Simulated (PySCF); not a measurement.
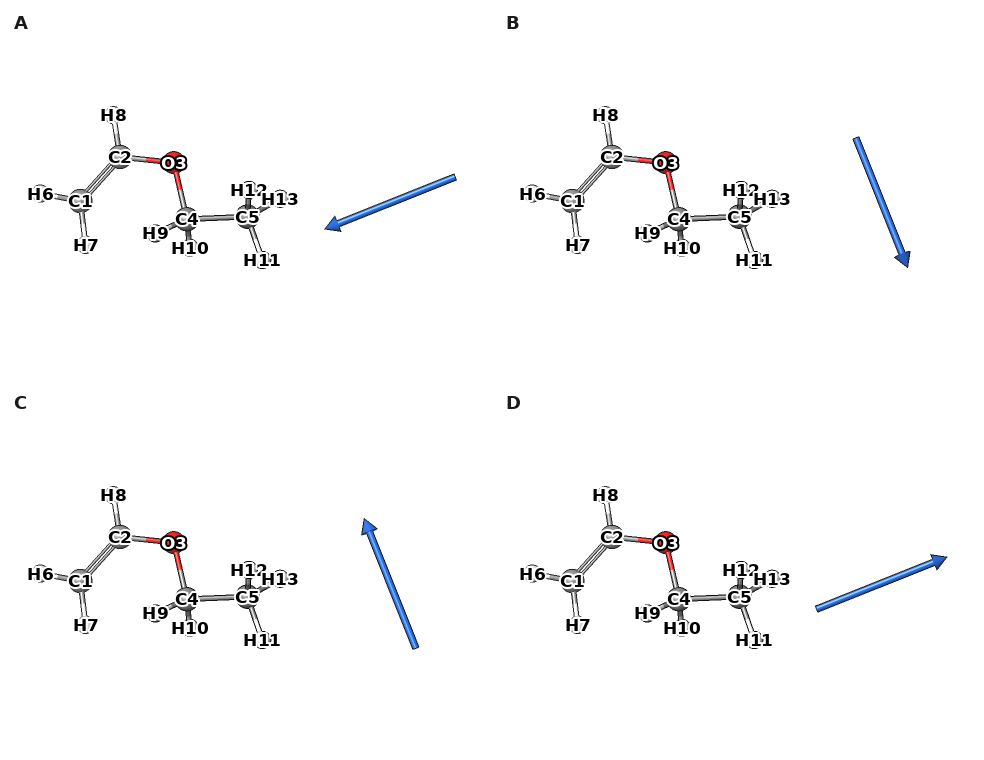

The same molecule four times, each with an arrow. Geometry: a frame of a GFN2-xTB molecular-dynamics simulation, not a minimum. Level of theory: PBE0/pcSseg-1, gas phase (PySCF 2.14.0).

### Which arrow points along the dipole moment, from the negative to the positive end?

B. The dipole moment is 1.06 D; it points from the side of H8 to the side of H11 (the outermost atoms at the two ends).

Run time: the PBE0/pcSseg-1 NMR shielding run behind this (13 atoms in its input) needed 37 s of wall time on one thread of Intel Xeon at 2.5 GHz, with a peak memory of 0.56 GiB. The host was shared with other jobs, which can slow a run.
